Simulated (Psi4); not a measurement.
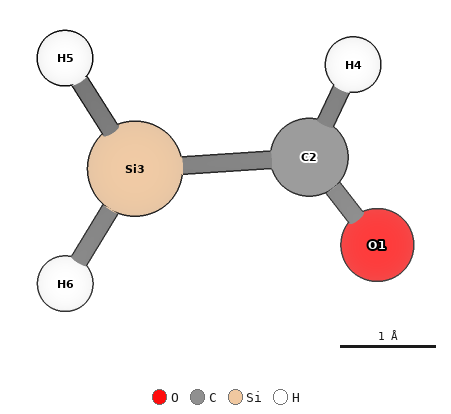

Figure 1. The structure (ball-and-stick view, seen at a tilt; atoms are numbered from 1 in the order of the input). Bond lengths as drawn: C–H 1.11 Å, C–O 1.23 Å, C–Si 1.85 Å and H–Si 1.45 Å.

## Single-point calculation, with input and output: CH$_{3}$OSi (part 1 of 2)

System: CH$_{3}$OSi, multiplicity 2.
Method: CCSD/DZVP, UHF (Psi4 1.11).

The geometry comes from this level: GFN2-xTB.

## What the program printed
```
Psi4 1.11 release

    For method 'CCSD', SCF Algorithm Type (re)set to DISK_DF.

   => Loading Basis Set <=

    Name: DZVP
    Role: ORBITAL
    Keyword: BASIS

         ---------------------------------------------------------
                                   SCF
                              UHF Reference
                        1 Threads,   1525 MiB Core
         ---------------------------------------------------------

  ==> Geometry <==

    Molecular point group: c1
    Full point group: C1

    Geometry (in Angstrom), charge = 0, multiplicity = 2:

       Center              X                  Y                   Z               Mass
    ------------   -----------------  -----------------  -----------------  -----------------
         O            0.000066075040     0.781409191119    -1.446256390130    15.994914619570
         C            0.000066075040     0.781409191119    -0.216386390130    12.000000000000
         SI           0.000066075040    -0.747911689153     0.817602792302    27.976926534650
         H           -0.000789354253     1.749270079329     0.326383139423     1.007825032230
         H           -0.000550364404    -0.616003894254     2.263667913383     1.007825032230
         H           -0.002329908032    -2.077093909203     0.243149962877     1.007825032230

  Running in c1 symmetry.

  Rotational constants: A =      1.72499  B =      0.18976  C =      0.17096 [cm^-1]
  Rotational constants: A =  51713.78784  B =   5688.90791  C =   5125.10797 [MHz]
  Nuclear repulsion =   89.590703919207044

  Charge       = 0
  Multiplicity = 2
  Electrons    = 31
  Nalpha       = 16
  Nbeta        = 15

  ==> Algorithm <==

  SCF Algorithm Type is DISK_DF.
  DIIS enabled.
  MOM disabled.
  Fractional occupation disabled.
  Guess Type is SAD.
  Energy threshold   = 1.00e-08
  Density threshold  = 1.00e-08
  Integral threshold = 1.00e-12

  ==> Primary Basis <==

  Basis Set: DZVP
    Blend: DZVP
    Number of shells: 26
    Number of basis functions: 52
    Number of Cartesian functions: 55
    Spherical Harmonics?: true
    Max angular momentum: 2

   => Loading Basis Set <=

    Name: (DZVP AUX)
    Role: JKFIT
    Keyword: DF_BASIS_SCF

  ==> Integral Setup <==

  ==> DiskDFJK: Density-Fitted J/K Matrices <==

    J tasked:                  Yes
    K tasked:                  Yes
    wK tasked:                  No
    Integrals threads:           1
    Memory [MiB]:             1144
    Algorithm:                Core
    Integral Cache:           SAVE
    Schwarz Cutoff:          1E-12
    Fitting Condition:       1E-10

   => Auxiliary Basis Set <=

  Basis Set: (DZVP AUX)
    Blend: DGAUSS-DZVP-MIX
    Number of shells: 106
    Number of basis functions: 334
    Number of Cartesian functions: 397
    Spherical Harmonics?: true
    Max angular momentum: 4

  Minimum eigenvalue in the overlap matrix is 1.3780940363E-02.
  Reciprocal condition number of the overlap matrix is 3.2006725906E-03.
    Using symmetric orthogonalization.

  ==> Pre-Iterations <==

  SCF Guess: Superposition of Atomic Densities via on-the-fly atomic UHF (no occupation information).

   -------------------------
    Irrep   Nso     Nmo
   -------------------------
     A         52      52
   -------------------------
    Total      52      52
   -------------------------

  ==> Iterations <==

                           Total Energy        Delta E     RMS |[F,P]|

   @DF-UHF iter SAD:  -402.37467787666310   -4.02375e+02   0.00000e+00
   @DF-UHF iter   1:  -403.14137521172131   -7.66697e-01   8.57090e-03 DIIS/ADIIS
   @DF-UHF iter   2:  -403.19795303994914   -5.65778e-02   7.80012e-03 DIIS/ADIIS
   @DF-UHF iter   3:  -403.26716495930015   -6.92119e-02   1.14896e-03 DIIS/ADIIS
   @DF-UHF iter   4:  -403.27379168918355   -6.62673e-03   6.80834e-04 DIIS/ADIIS
   @DF-UHF iter   5:  -403.27672219055466   -2.93050e-03   4.52517e-04 DIIS/ADIIS
   @DF-UHF iter   6:  -403.27911619955478   -2.39401e-03   2.44589e-04 DIIS/ADIIS
   @DF-UHF iter   7:  -403.27973239036214   -6.16191e-04   1.76751e-04 DIIS/ADIIS
   @DF-UHF iter   8:  -403.28018932441404   -4.56934e-04   1.39615e-04 DIIS/ADIIS
   @DF-UHF iter   9:  -403.28077534028188   -5.86016e-04   5.02401e-05 DIIS
   @DF-UHF iter  10:  -403.28081462067360   -3.92804e-05   1.86924e-05 DIIS
   @DF-UHF iter  11:  -403.28081848319380   -3.86252e-06   7.02967e-06 DIIS
   @DF-UHF iter  12:  -403.28081886077280   -3.77579e-07   2.05090e-06 DIIS
   @DF-UHF iter  13:  -403.28081888616015   -2.53874e-08   6.76456e-07 DIIS
   @DF-UHF iter  14:  -403.28081888915170   -2.99156e-09   2.87407e-07 DIIS
   @DF-UHF iter  15:  -403.28081888964942   -4.97721e-10   1.25484e-07 DIIS
   @DF-UHF iter  16:  -403.28081888974685   -9.74296e-11   4.68775e-08 DIIS
   @DF-UHF iter  17:  -403.28081888976834   -2.14868e-11   1.61596e-08 DIIS
   @DF-UHF iter  18:  -403.28081888977192   -3.58114e-12   6.21609e-09 DIIS
  Energy and wave function converged.

  ==> Post-Iterations <==

   @Spin Contamination Metric:   1.466013493E-01
   @S^2 Expected:                7.500000000E-01
   @S^2 Observed:                8.966013493E-01
   @S   Expected:                5.000000000E-01
   @S   Observed:                5.000000000E-01

    Orbital Energies [Eh]
    ---------------------

    Alpha Occupied:

       1A    -68.808581     2A    -20.578345     3A    -11.318984
       4A     -6.154383     5A     -4.277976     6A     -4.267488
       7A     -4.267323     8A     -1.420082     9A     -0.868811
      10A     -0.735295    11A     -0.666263    12A     -0.604277
      13A     -0.601582    14A     -0.521898    15A     -0.422273
      16A     -0.312591

    Alpha Virtual:

      17A      0.106202    18A      0.116780    19A      0.155030
      20A      0.166451    21A      0.236223    22A      0.266115
      23A      0.311200    24A      0.333566    25A      0.396091
      26A      0.481340    27A      0.530537    28A      0.579120
      29A      0.729562    30A      0.742163    31A      0.764145
      32A      0.782793    33A      0.823969    34A      0.875519
      35A      0.892847    36A      0.935912    37A      0.960973
      38A      1.074689    39A      1.143579    40A      1.277140
      41A      1.471400    42A      1.491888    43A      1.605902
      44A      1.766180    45A      1.910351    46A      1.948633
      47A      2.164614    48A      2.224625    49A      2.358835
      50A      2.644918    51A      2.809066    52A      2.924484

    Beta Occupied:

       1A    -68.802189     2A    -20.555298     3A    -11.331839
       4A     -6.146391     5A     -4.262648     6A     -4.262382
       7A     -4.253501     8A     -1.371911     9A     -0.864658
      10A     -0.709907    11A     -0.651916    12A     -0.597589
      13A     -0.525053    14A     -0.492283    15A     -0.409759

    Beta Virtual:

      16A      0.029630    17A      0.129814    18A      0.150464
      19A      0.170318    20A      0.196049    21A      0.247141
      22A      0.324952    23A      0.332526    24A      0.337472
      25A      0.398862    26A      0.485679    27A      0.493275
      28A      0.584740    29A      0.733535    30A      0.762614
      31A      0.802078    32A      0.829081    33A      0.846619
      34A      0.890237    35A      0.938310    36A      0.951458
      37A      0.963951    38A      1.088021    39A      1.138510
      40A      1.277497    41A      1.470211    42A      1.477429
      43A      1.604832    44A      1.770253    45A      1.916764
      46A      1.955453    47A      2.200668    48A      2.229019
      49A      2.374868    50A      2.670696    51A      2.810834
      52A      2.937293

    Final Occupation by Irrep:
              A
    DOCC [    15 ]
    SOCC [     1 ]
    NA   [    16 ]
    NB   [    15 ]

  @DF-UHF Final Energy:  -403.28081888977192

   => Energetics <=

    Nuclear Repulsion Energy =             89.5907039192070442
    One-Electron Energy =                -734.6795661878041983
    Two-Electron Energy =                 241.8080433788252606
    Total Energy =                       -403.2808188897719219

  UHF NO Occupations:
  HONO-2 :   14  A 1.9940230
  HONO-1 :   15  A 1.9332423
  HONO-0 :   16  A 1.0000000
  LUNO+0 :   17  A 0.0667577
  LUNO+1 :   18  A 0.0059770
  LUNO+2 :   19  A 0.0010765
  LUNO+3 :   20  A 0.0006953

Computation Completed

Properties will be evaluated at   0.000000,   0.000000,   0.000000 [a0]

Properties computed using the SCF density matrix

 Multipole Moments:

 ------------------------------------------------------------------------------------
     Multipole            Electronic (a.u.)      Nuclear  (a.u.)        Total (a.u.)
 ------------------------------------------------------------------------------------

 L = 1.  Multiply by 2.5417464519 to convert [e a0] to [Debye]
 Dipole X            :          0.0026036           -0.0034384           -0.0008348
 Dipole Y            :          0.6289749           -0.8973604           -0.2683856
 Dipole Z            :         -1.5488659            2.6669150            1.1180491
 Magnitude           :                                                    1.1498110

 ------------------------------------------------------------------------------------

	total time  =          1 seconds =       0.02 minutes
  Constructing Basis Sets for DFOCC...

   => Loading Basis Set <=

    Name: (DZVP AUX)
    Role: JKFIT
    Keyword: DF_BASIS_SCF

   => Loading Basis Set <=

    Name: (DZVP AUX)
    Role: RIFIT
    Keyword: DF_BASIS_CC

  Module DFOCC Options:
  ----------------------------------------------------------------------------
  ACTIVE                        => (empty)
  BASIS_RELATIVISTIC            => (empty)
  BENCH                         => (empty)
  CC_DIIS_MAX_VECS              => (empty)
  CC_DIIS_MIN_VECS              => (empty)
  CC_LAMBDA                     => (empty)
  CC_MAXITER                    => (empty)
  CC_TYPE                       => DF              !
  CHOLESKY                      => FALSE           !
  CHOLESKY_TOLERANCE            => (empty)
  CI_TYPE                       => (empty)
  COMPUT_S2                     => (empty)
  CUBEPROP_BASIS_FUNCTIONS      => (empty)
  CUBEPROP_FILEPATH             => (empty)
  CUBEPROP_ISOCONTOUR_THRESHOLD => (empty)
  CUBEPROP_ORBITALS             => (empty)
  CUBEPROP_TASKS                => (empty)
  CUBIC_BASIS_TOLERANCE         => (empty)
  CUBIC_BLOCK_MAX_POINTS        => (empty)
  CUBIC_GRID_OVERAGE            => (empty)
  CUBIC_GRID_SPACING            => (empty)
  CUTOFF                        => (empty)
  DDX                           => (empty)
  DEBUG                         => (empty)
  DERTYPE                       => (empty)
  DF_BASIS_CC                   => (empty)
  DIE_IF_NOT_CONVERGED          => (empty)
  DKH_ORDER                     => (empty)
  DOCC                          => (empty)
  DO_DIIS                       => (empty)
  DO_LEVEL_SHIFT                => (empty)
  DO_SCS                        => FALSE           !
  DO_SOS                        => FALSE           !
  E3_SCALE                      => (empty)
  EKT_IP                        => (empty)
  EXTERNAL_POTENTIAL_SYMMETRY   => (empty)
  E_CONVERGENCE                 => 1e-06           !
  FREEZE_CORE                   => TRUE            !
  FREEZE_CORE_POLICY            => (empty)
  FROZEN_DOCC                   => (empty)
  FROZEN_UOCC                   => (empty)
  HESS_TYPE                     => (empty)
  INTEGRAL_CUTOFF               => (empty)
  INTEGRAL_PACKAGE              => (empty)
  LEVEL_SHIFT                   => (empty)
  LINEQ_SOLVER                  => (empty)
  LITERAL_CFOUR                 => (empty)
  LS_THC_BASIS_TOLERANCE        => (empty)
  LS_THC_DF                     => (empty)
  LS_THC_PRUNING_SCHEME         => (empty)
  LS_THC_RADIAL_POINTS          => (empty)
  LS_THC_SPHERICAL_POINTS       => (empty)
```

Run time: the Psi4 run behind this (6 atoms in its input) took 10 s (wall time) on one thread of AMD EPYC 9R45 (Zen 5). Command: `psi4 -i input.inp -o input.out -n 1`. The host was shared with other jobs.
